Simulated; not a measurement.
# Sr on Fe(100): change of the work function, part 2 of 6

Aim: the work function of Fe(100) at several coverages of Sr (hollow site), and the dipole that each adsorbate carries.

Plane-wave DFT, PBEsol, built-in PAW (the session's first sound run).

So far: Starting point; The clean slab.

## Step 2: The clean slab (continued)

Site moment by atom:

```csv
atom,site moment (μB)
Fe1,2.97
Fe2,2.30
Fe3,2.38
Fe4,2.18
Fe5,2.86
```

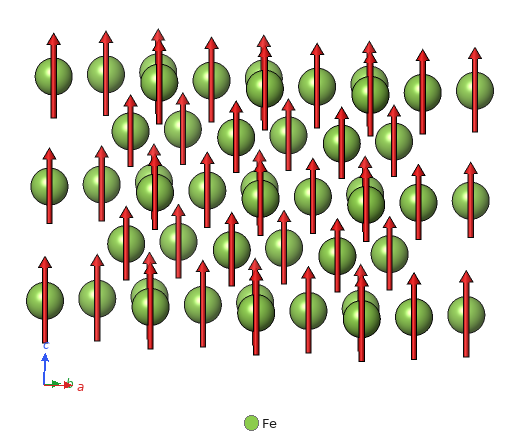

Site moment as arrows, the longest 2.97 μB. Up and down stand for the sign. Arrows give size and sign along the axis of quantisation, drawn up and down the page. 3×2×1 cells are drawn. Some periodic images of atoms are drawn too.

The relaxation took 4 steps and lowered the energy by 0.11 eV; the largest force on the free atoms ends at 0.0041 eV/Å.

The work function of the upper face is 3.99 eV.

## Step 3: Adsorbate added, coverage 0.25 ML

System of this step: Sr/Fe(100). The cell holds 21 atoms: 20 Fe and 1 Sr. Cell: a = 5.740 Å, b = 5.740 Å, c = 26.237 Å, α = 90.0°, β = 90.0°, γ = 90.0°. Vacuum lies along c.

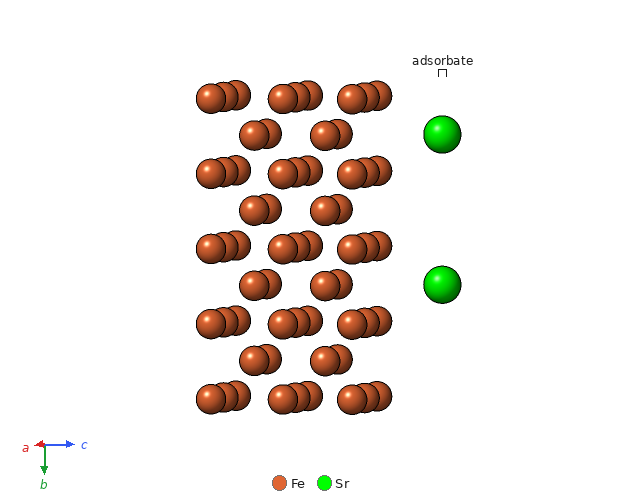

The cell of this step (iron orange, strontium green). 1×2×1 cells are drawn. Some periodic images of atoms are drawn too.

The clean slab as it ended is repeated in the plane and the adsorbate is set on one face; the cell's size fixes the coverage, and the k-mesh shrinks with it to keep the sampling density about even. Adsorbate and upper layers relax, since the dipole depends on the height.

Contents of input.yaml:

```yaml
crystal:
  lattice:
    - [5.74, 0.0, 0.0]
    - [0.0, 5.74, 0.0]
    - [0.0, 0.0, 26.2367538209]
  atoms:
    - { symbol: Fe, position: [0.0, 0.0, 0.3430302415], spin: 2.97 }
    - { symbol: Fe, position: [0.25, 0.25, 0.3977245078], spin: 2.3 }
    - { symbol: Fe, position: [0.0, 0.0, 0.4492302017], spin: 2.38 }
    - { symbol: Fe, position: [0.25, 0.25, 0.5023518754], spin: 2.18 }
    - { symbol: Fe, position: [0.0, 0.0, 0.551409377], spin: 2.86 }
    - { symbol: Fe, position: [0.0, 0.5, 0.3430302415], spin: 2.97 }
    - { symbol: Fe, position: [0.25, 0.75, 0.3977245078], spin: 2.3 }
    - { symbol: Fe, position: [0.0, 0.5, 0.4492302017], spin: 2.38 }
    - { symbol: Fe, position: [0.25, 0.75, 0.5023518754], spin: 2.18 }
    - { symbol: Fe, position: [0.0, 0.5, 0.551409377], spin: 2.86 }
    - { symbol: Fe, position: [0.5, 0.0, 0.3430302415], spin: 2.97 }
    - { symbol: Fe, position: [0.75, 0.25, 0.3977245078], spin: 2.3 }
    - { symbol: Fe, position: [0.5, 0.0, 0.4492302017], spin: 2.38 }
    - { symbol: Fe, position: [0.75, 0.25, 0.5023518754], spin: 2.18 }
    - { symbol: Fe, position: [0.5, 0.0, 0.551409377], spin: 2.86 }
    - { symbol: Fe, position: [0.5, 0.5, 0.3430302415], spin: 2.97 }
    - { symbol: Fe, position: [0.75, 0.75, 0.3977245078], spin: 2.3 }
    - { symbol: Fe, position: [0.5, 0.5, 0.4492302017], spin: 2.38 }
    - { symbol: Fe, position: [0.75, 0.75, 0.5023518754], spin: 2.18 }
    - { symbol: Fe, position: [0.5, 0.5, 0.551409377], spin: 2.86 }
    - { symbol: Sr, position: [0.25, 0.25, 0.6569697585] }
magnetization:
  spin_polarized: true
kpoints:
  mp_grid: { grid: [5, 5, 1] }
hamiltonian:
  xc: pbesol
scf:
  occupations: { method: fermi_dirac, width: 0.1 }
  convergence: { dr2_threshold: 1.0e-08 }
efield:
  axis: 3
  dipole_correction: true
  ramp_position: 0.97
  ramp_width: 0.06
relax:
  f_tol: 0.02
  max_steps: 60
  constraints: [{ sites: [0, 1, 5, 6, 10, 11, 15, 16] }]
output:
  bader: true
  dos: { projected: true, e_range: [-8, 4] }
  write_potential: true
  write_density: true
  volumetric_format: npy
  elf: true
```

Command:

```
> dft run input.yaml --threads 4 --pin off --max-ram 12288MiB --backend cpu --events-out ev --progress --plain --runs-dir out
```

Numbers of over 12 decimals in the logs are rounded to 6 here.

The program printed:

```text
[...]
Crystal: 21 atoms, lattice volume = 864.438 Å³
Basis set: ecut = 420 eV, 16947 PW (Γ), exchange–correlation on 80×80×360 points (8 copies of the dense FFT grid, shifted against one another)
Bands: 229, of which v1, the nominal top of the filled ones, is band 165 counted from 1 (164 counted from 0)
Symmetry: 8 space group operations
k-points: 6 of 25
[...]
Starting moments: Σ|m| = 50.76 μB on 20 of 21 sites
[...]
SCF iter   1: F=—  HF=-92459.727100 eV  |F-HF|=—  |Δ(HF+E_count)|=         —  Δρ=3.97e-2 (↑1.52e-2 ↓3.97e-2)  dr2=9.27e1  dr2_m=2.68e0  M=50.061 μB ∫|m|=50.469 μB  β_m=1.00  ethr=3.10e-3  p=-0.000 e·Å  D=-1.21e-6 V/Å  ΔV_dip=0.00 eV  dr2_dipole=4.12e0  V_vac-E_F(+/−)=7.26/7.26 eV  ⟨swp⟩=9.7  Hψ=14767  notcnv=0  defer=196
[...]
SCF iter  20: F=-92457.209963 eV  HF=-92457.209963 eV  |F-HF|=2.33e-10  |Δ(HF+E_count)|=   1.11e-9  Δρ=1.68e-7 (↑1.33e-7 ↓1.68e-7)  dr2=1.03e-9  dr2_m=4.09e-11  M=50.903 μB ∫|m|=52.733 μB  ethr=1.64e-12  p=0.253 e·Å  D=5.30e-2 V/Å  ΔV_dip=-1.39 eV  dr2_dipole=4.89e-12  V_vac-E_F(+/−)=2.54/3.93 eV  ⟨swp⟩=16.6  Hψ=21132  notcnv=0
SCF 1 converged in 20 iterations: F = -92457.209963 eV  dr2 = 1.03e-9
[...]
relax step   1: F+E_penalty+E_count = -92457.20996305 eV  Δ(F+E_penalty+E_count) = +0.000e0 eV  max|allowed force component| = 8.974e-1 eV/Å  Δτ_max = 0.0000 Å  (20 SCF iters, accepted)
[...]
SCF iter   1: F=—  HF=-92457.361196 eV  |F-HF|=—  |Δ(HF+E_count)|=         —  Δρ=1.69e-3 (↑1.35e-3 ↓1.69e-3)  dr2=8.89e-2  dr2_m=1.41e-2  M=50.618 μB ∫|m|=52.495 μB  β_m=1.00  ethr=1.82e-5  p=0.253 e·Å  D=5.30e-2 V/Å  ΔV_dip=-1.39 eV  dr2_dipole=3.64e-3  V_vac-E_F(+/−)=2.55/3.94 eV  ⟨swp⟩=3.0  Hψ=11736  notcnv=0  defer=216
[...]
eigensolver tolerance schedule calibrated: the retry pair's looser diagonalisation under-reported the residual by θ = 0.32 (0.14/decade); ethr = c·dr2/N_el runs at the constant in force after the calibration composes with the one it found (an armed cap, an earlier calibration), c = 4.8e-2
[...]
SCF iter   2: F=—  HF=-92457.355654 eV  |F-HF|=—  |Δ(HF+E_count)|=   5.54e-3  Δρ=5.49e-4 (↑5.25e-4 ↓5.49e-4)  dr2=3.76e-2  dr2_m=6.54e-5  M=50.578 μB ∫|m|=52.476 μB  β_m=0.36  ethr=1.28e-5  p=0.259 e·Å  D=5.41e-2 V/Å  ΔV_dip=-1.42 eV  dr2_dipole=1.08e-4  V_vac-E_F(+/−)=2.51/3.93 eV  ⟨swp⟩=2.0  Hψ=3162  notcnv=0  defer=220
[...]
SCF iter  13: F=-92457.354563 eV  HF=-92457.354563 eV  |F-HF|=8.13e-9  |Δ(HF+E_count)|=   1.05e-9  Δρ=4.76e-7 (↑2.49e-7 ↓4.76e-7)  dr2=7.01e-9  dr2_m=1.93e-10  M=50.641 μB ∫|m|=52.534 μB  ethr=1.00e-12  p=0.275 e·Å  D=5.76e-2 V/Å  ΔV_dip=-1.51 eV  dr2_dipole=1.06e-9  V_vac-E_F(+/−)=2.42/3.93 eV  ⟨swp⟩=12.2  Hψ=18001  notcnv=0
SCF 2 converged in 13 iterations: F = -92457.354563 eV  dr2 = 7.01e-9
[...]
relax step   2: F+E_penalty+E_count = -92457.35456272 eV  Δ(F+E_penalty+E_count) = -1.446e-1 eV  max|allowed force component| = 7.285e-1 eV/Å  Δτ_max = 0.1748 Å  (13 SCF iters, accepted)
SCF iter   1: F=—  HF=-92457.416701 eV  |F-HF|=—  |Δ(HF+E_count)|=         —  Δρ=6.03e-3 (↑3.30e-3 ↓6.03e-3)  dr2=1.83e-1  dr2_m=1.42e-1  M=50.187 μB ∫|m|=52.157 μB  β_m=1.00  ethr=8.27e-4  p=0.275 e·Å  D=5.76e-2 V/Å  ΔV_dip=-1.51 eV  dr2_dipole=1.01e-2  V_vac-E_F(+/−)=2.42/3.93 eV  ⟨swp⟩=7.5  Hψ=8449  notcnv=0  defer=229
[...]
SCF iter  14: F=-92457.470968 eV  HF=-92457.470968 eV  |F-HF|=2.49e-9  |Δ(HF+E_count)|=   8.91e-9  Δρ=3.83e-7 (↑3.83e-7 ↓3.61e-7)  dr2=4.27e-9  dr2_m=8.28e-11  M=50.116 μB ∫|m|=52.099 μB  ethr=1.14e-12  p=0.301 e·Å  D=6.29e-2 V/Å  ΔV_dip=-1.65 eV  dr2_dipole=8.91e-12  V_vac-E_F(+/−)=2.27/3.92 eV  ⟨swp⟩=13.4  Hψ=19289  notcnv=0
SCF 3 converged in 14 iterations: F = -92457.470968 eV  dr2 = 4.27e-9
relax step   3: F+E_penalty+E_count = -92457.47096825 eV  Δ(F+E_penalty+E_count) = -1.164e-1 eV  max|allowed force component| = 6.906e-1 eV/Å  Δτ_max = 0.2000 Å  (14 SCF iters, accepted)
[...]
relax step   4: F+E_penalty+E_count = -92457.56237104 eV  Δ(F+E_penalty+E_count) = -9.140e-2 eV  max|allowed force component| = 1.397e-1 eV/Å  Δτ_max = 0.1949 Å  (13 SCF iters, accepted)
[...]
relax step   5: F+E_penalty+E_count = -92457.56371671 eV  Δ(F+E_penalty+E_count) = -1.346e-3 eV  max|allowed force component| = 1.947e-1 eV/Å  Δτ_max = 0.1508 Å  (14 SCF iters, accepted)
SCF iter   1: F=—  HF=-92457.573661 eV  |F-HF|=—  |Δ(HF+E_count)|=         —  Δρ=1.54e-3 (↑1.54e-3 ↓1.48e-3)  dr2=1.57e-2  dr2_m=1.38e-2  M=49.746 μB ∫|m|=51.870 μB  β_m=1.00  ethr=1.60e-4  p=0.334 e·Å  D=6.99e-2 V/Å  ΔV_dip=-1.83 eV  dr2_dipole=2.48e-3  V_vac-E_F(+/−)=2.08/3.92 eV  ⟨swp⟩=6.0  Hψ=6609  notcnv=0  defer=234
[...]
SCF iter  12: F=-92457.575523 eV  HF=-92457.575523 eV  |F-HF|=7.67e-9  |Δ(HF+E_count)|=   3.07e-9  Δρ=4.62e-7 (↑4.53e-7 ↓4.62e-7)  dr2=7.92e-9  dr2_m=2.79e-10  M=49.775 μB ∫|m|=51.912 μB  ethr=2.27e-12  p=0.332 e·Å  D=6.95e-2 V/Å  ΔV_dip=-1.82 eV  dr2_dipole=8.92e-10  V_vac-E_F(+/−)=2.09/3.92 eV  ⟨swp⟩=13.8  Hψ=19095  notcnv=0
SCF 6 converged in 12 iterations: F = -92457.575523 eV  dr2 = 7.92e-9
relax step   6: F+E_penalty+E_count = -92457.57552288 eV  Δ(F+E_penalty+E_count) = -1.181e-2 eV  max|allowed force component| = 8.548e-3 eV/Å  Δτ_max = 0.0805 Å  (12 SCF iters, accepted)
NSCF: frozen V_eff on 6 k-points
[...]
SCF converged after 12 iterations
Magnetization: 49.7747 μB (189.8874 up, 140.1126 down)
Absolute magnetization: 51.9127 μB (∫|ρ↑−ρ↓|, with the PAW one-centre terms)
[...]
Per-site moments (μB) at R_I (Å): [(2.964808, 1.025266), (2.258172, 0.997427), (2.332787, 0.997427), (2.245436, 1.010362), (2.571182, 0.962811), (2.964808, 1.025266), (2.293386, 1.005399), (2.332787, 0.997427), (2.140275, 0.987505), (2.571182, 0.962811), (2.964808, 1.025266), (2.293386, 1.005399), (2.332787, 0.997427), (2.140275, 0.987505), (2.571182, 0.962811), (2.964808, 1.025266), (2.310729, 1.013309), (2.332787, 0.997427), (2.032590, 0.962811), (2.571182, 0.962811), (-0.028196, 1.255971)]
Free energy (F): -92457.575523 eV
[...]
Internal energy: -92456.727831 eV  (E = F + TS)
E sigma→0 (E₀):  -92457.151677 eV
Entropy (-TS):   -0.847692 eV (-40.366 meV/atom)
Fermi energy:    3.215897 eV
Dipole field:    D = 0.069474 V/Å  (p = 0.331889 e·Å, saw-weighted, corrected)
Work function:   Φ+ = 2.0932 eV   Φ− = 3.9159 eV
[...]
--- Forces (eV/Å), atoms counted from 1 ---
  atom   1  Fe    -0.01825396    -0.01825396     0.75207075
  atom   2  Fe    -0.00000000     0.00000000    -0.73196557
  atom   3  Fe     0.00258080     0.00258080     0.00322933
  atom   4  Fe    -0.00000000     0.00000000    -0.00852421
  atom   5  Fe    -0.00091554    -0.00091554     0.00145954
  atom   6  Fe    -0.01825396     0.01825396     0.75207075
  atom   7  Fe     0.00000000     0.00000000    -0.76042924
  atom   8  Fe     0.00258080    -0.00258080     0.00322933
  atom   9  Fe     0.00000000     0.00000000     0.00199226
  atom  10  Fe    -0.00091554     0.00091554     0.00145954
  atom  11  Fe     0.01825396    -0.01825396     0.75207075
  atom  12  Fe    -0.00000000     0.00000000    -0.76042924
  atom  13  Fe    -0.00258080     0.00258080     0.00322933
  atom  14  Fe    -0.00000000     0.00000000     0.00199226
  atom  15  Fe     0.00091554    -0.00091554     0.00145954
  atom  16  Fe     0.01825396     0.01825396     0.75207075
  atom  17  Fe     0.00000000     0.00000000    -0.77528553
  atom  18  Fe    -0.00258080    -0.00258080     0.00322933
  atom  19  Fe    -0.00000000     0.00000000    -0.00300163
  atom  20  Fe     0.00091554     0.00091554     0.00145954
  atom  21  Sr     0.00000000     0.00000000     0.00854794
  max |Σ_I F_I| component: 6.45e-5 eV/Å
--- Band table (eV; the first three rows and the last of 12) ---
  k-point 0 ↑: bands = [... 161 lower, 1.9625, 2.0708, 2.1060, 2.1060, 2.1239, 2.1246, 2.1677, 2.1903, ... 60 higher]
  k-point 1 ↑: bands = [... 161 lower, 1.9728, 2.0227, 2.0636, 2.0786, 2.0910, 2.1206, 2.1397, 2.1500, ... 60 higher]
  k-point 2 ↑: bands = [... 161 lower, 1.9426, 1.9584, 1.9988, 2.0106, 2.0113, 2.0575, 2.1043, 2.1138, ... 60 higher]
  k-point 5 ↓: bands = [... 161 lower, 4.4481, 4.4714, 4.5118, 4.5415, 4.5720, 4.5857, 4.6018, 4.6813, ... 60 higher]
--- Relaxed structure (6 steps of the walk, 6 accepted, 0 SCFs on fresh bases) ---
  F+E_penalty+E_count = -92457.57552288 eV   max|allowed force component| = 8.548e-3 eV/Å
  atoms:
    - { symbol: Fe, position: [0.0, 0.0, 0.3430302415] }
    - { symbol: Fe, position: [0.25, 0.25, 0.397725] }
    - { symbol: Fe, position: [0.0028481, 0.0028481, 0.449166] }
    - { symbol: Fe, position: [0.25, 0.25, 0.505559] }
    - { symbol: Fe, position: [-0.014717, -0.014717, 0.550362] }
    - { symbol: Fe, position: [0.0, 0.5, 0.3430302415] }
    - { symbol: Fe, position: [0.25, 0.75, 0.397725] }
    - { symbol: Fe, position: [0.0028481, 0.497152, 0.449166] }
    - { symbol: Fe, position: [0.25, 0.75, 0.502177] }
    - { symbol: Fe, position: [-0.014717, 0.514717, 0.550362] }
    - { symbol: Fe, position: [0.5, 0.0, 0.3430302415] }
    - { symbol: Fe, position: [0.75, 0.25, 0.397725] }
    - { symbol: Fe, position: [0.497152, 0.0028481, 0.449166] }
    - { symbol: Fe, position: [0.75, 0.25, 0.502177] }
    - { symbol: Fe, position: [0.514717, -0.014717, 0.550362] }
    - { symbol: Fe, position: [0.5, 0.5, 0.3430302415] }
    - { symbol: Fe, position: [0.75, 0.75, 0.397725] }
    - { symbol: Fe, position: [0.497152, 0.497152, 0.449166] }
    - { symbol: Fe, position: [0.75, 0.75, 0.499224] }
    - { symbol: Fe, position: [0.514717, 0.514717, 0.550362] }
    - { symbol: Sr, position: [0.25, 0.25, 0.632579] }
--- Bader charges: 21 sites ---
  site symbol  charge [e]  shift [e]    m [muB]
     0     Fe      0.0629     0.0001     3.1202
     1     Fe     -0.0824     0.0001     2.2218
     2     Fe      0.0270     0.0002     2.3155
     3     Fe     -0.0638     0.0001     2.2149
     4     Fe     -0.1929     0.0000     2.6772
     5     Fe      0.0629     0.0001     3.1202
     6     Fe     -0.0701     0.0000     2.2556
     7     Fe      0.0270     0.0002     2.3155
     8     Fe     -0.0589     0.0001     2.1173
     9     Fe     -0.1929     0.0000     2.6772
    10     Fe      0.0629     0.0001     3.1202
    11     Fe     -0.0701     0.0000     2.2556
    12     Fe      0.0270     0.0002     2.3155
    13     Fe     -0.0589     0.0001     2.1173
    14     Fe     -0.1929     0.0000     2.6772
    15     Fe      0.0629     0.0001     3.1202
    16     Fe     -0.0643     0.0000     2.2726
    17     Fe      0.0270     0.0002     2.3155
    18     Fe     -0.0930     0.0001     2.0100
    19     Fe     -0.1929     0.0000     2.6772
    20     Sr      0.9733     0.0000    -0.1419
  estimated error of the sums over rays = 8.3e-4 e
```

It took 18 min on 4 threads of Arm Neoverse V1, shared host; peak memory 5 GiB; 67 min of CPU time.

Relaxation path:

```csv
step,energy less that of the first step (eV),largest force component (eV/Å)
1,0.0000,0.8974
2,-0.1446,0.7285
3,-0.2610,0.6906
4,-0.3524,0.1397
5,-0.3538,0.1947
6,-0.3656,0.0085
```

The run keeps the 8 symmetry operations that it works with, so distortions that break them were not tested.

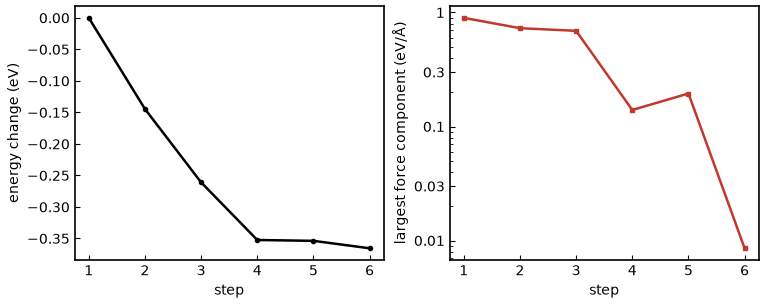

Energy and largest force along the relaxation.

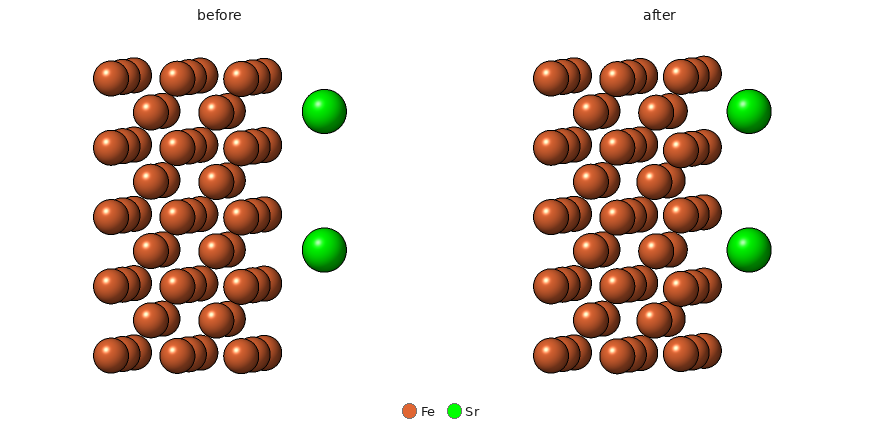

The structure before and after the relaxation, drawn at the same scale.

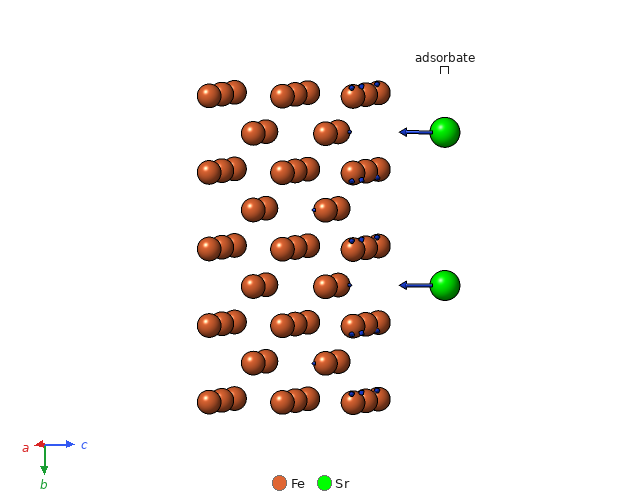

Displacements in the relaxation, exaggerated; the longest in the cell stands for 0.64 Å. 1×2×1 cells are drawn. Some periodic images of atoms are drawn too.

The atoms that moved most (Å):

| atom | dx | dy | dz | length |
| --- | --- | --- | --- | --- |
| Sr21 | 0.000 | 0.000 | -0.640 | 0.640 |
| Fe20 | 0.084 | 0.084 | -0.027 | 0.123 |
| Fe15 | 0.084 | -0.084 | -0.027 | 0.123 |
| Fe10 | -0.084 | 0.084 | -0.027 | 0.123 |
| Fe5 | -0.084 | -0.084 | -0.027 | 0.123 |
| Fe4 | 0.000 | 0.000 | 0.084 | 0.084 |
| Fe19 | 0.000 | 0.000 | -0.082 | 0.082 |
| Fe18 | -0.016 | -0.016 | -0.002 | 0.023 |

The relaxed structure:

```cif
data_structure
_symmetry_space_group_name_H-M 'P 1'
_symmetry_Int_Tables_number 1
_cell_length_a 5.7400
_cell_length_b 5.7400
_cell_length_c 26.2368
_cell_angle_alpha 90.000
_cell_angle_beta 90.000
_cell_angle_gamma 90.000
_cell_volume 864.44
loop_
_atom_site_label
_atom_site_type_symbol
_atom_site_fract_x
_atom_site_fract_y
_atom_site_fract_z
_atom_site_occupancy
Fe1 Fe 0.00000 0.00000 0.34303 1
Fe2 Fe 0.25000 0.25000 0.39772 1
Fe3 Fe 0.00285 0.00285 0.44917 1
Fe4 Fe 0.25000 0.25000 0.50556 1
Fe5 Fe 0.98528 0.98528 0.55036 1
Fe6 Fe 0.00000 0.50000 0.34303 1
Fe7 Fe 0.25000 0.75000 0.39772 1
Fe8 Fe 0.00285 0.49715 0.44917 1
Fe9 Fe 0.25000 0.75000 0.50218 1
Fe10 Fe 0.98528 0.51472 0.55036 1
Fe11 Fe 0.50000 0.00000 0.34303 1
Fe12 Fe 0.75000 0.25000 0.39772 1
Fe13 Fe 0.49715 0.00285 0.44917 1
Fe14 Fe 0.75000 0.25000 0.50218 1
Fe15 Fe 0.51472 0.98528 0.55036 1
Fe16 Fe 0.50000 0.50000 0.34303 1
Fe17 Fe 0.75000 0.75000 0.39772 1
Fe18 Fe 0.49715 0.49715 0.44917 1
Fe19 Fe 0.75000 0.75000 0.49922 1
Fe20 Fe 0.51472 0.51472 0.55036 1
Sr21 Sr 0.25000 0.25000 0.63258 1
```

Numbers from this step:

| Quantity | Value |
| --- | --- |
| energy at zero smearing | -92457.1517 eV |
| total moment | 49.77 μB |
| work function, upper face | 2.093 eV |
| work function, lower face | 3.916 eV |
| dipole along the normal | 0.3319 e·Å |
| step between the vacuum levels | -1.823 eV |

Running mean over 1.435 Å of the planar mean; the ramp of the sawtooth is left out. Electron's electrostatic potential energy less the Fermi level against z:

```
z (Å)  electron's electrostatic potential energy less the Fermi level (eV)
    4                                                                 3.92
    6                                                                 3.88
    8                                                               -0.791
   10                                                                -9.58
   12                                                                -9.93
   14                                                                -11.1
   16                                                                -1.57
   18                                                                 1.14
   20                                                                 2.05
   22                                                                 2.09
```

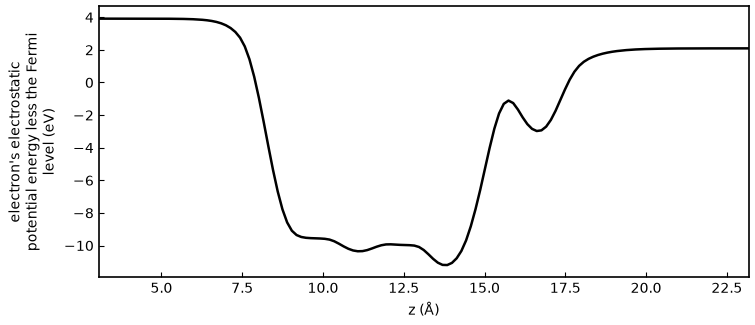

Electron's electrostatic potential energy less the Fermi level, plotted against z.

(Part 2 of 6 ends here.)

[Logs are printed without paths, hosts, clocks, repeated set-up lines and the standing remarks that a program may print on its own settings, such as how far it seeks lower states.]

[Hosts, paths, dates, database ids (printed as entryN), source tags and the programs' standing remarks are cut or masked in the printed files.]

[Maps of the electrostatic potential energy from the program leave out the sawtooth potential of an applied field or a dipole correction, so their vacuum need not be flat; planar profiles and work functions include it.]
